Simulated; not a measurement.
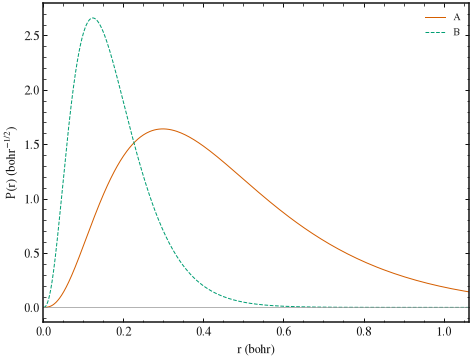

Two nuclei with the same 36 electrons, [Kr], were computed: Po⁴⁸⁺; Ru⁸⁺. The calculation used the in-house radial solver at this level: Dirac Kohn-Sham, PBE, spin-unpolarised, spherical densities, finite nucleus.

The plot shows P(r) = r R(r) of the 3d3/2 orbital in both runs (large components where relativistic).

Assign A and B.

A is Ru⁸⁺ (⟨r⟩ = 0.380 bohr, eigenvalue −411.4 eV); B is Po⁴⁸⁺ (⟨r⟩ = 0.149 bohr, eigenvalue −5135 eV). The larger nuclear charge pulls the orbital in.

Run times: of two timed runs behind this, the shorter took 0.08 s of wall time and the longer 0.1 s, on one thread (processor not recorded).
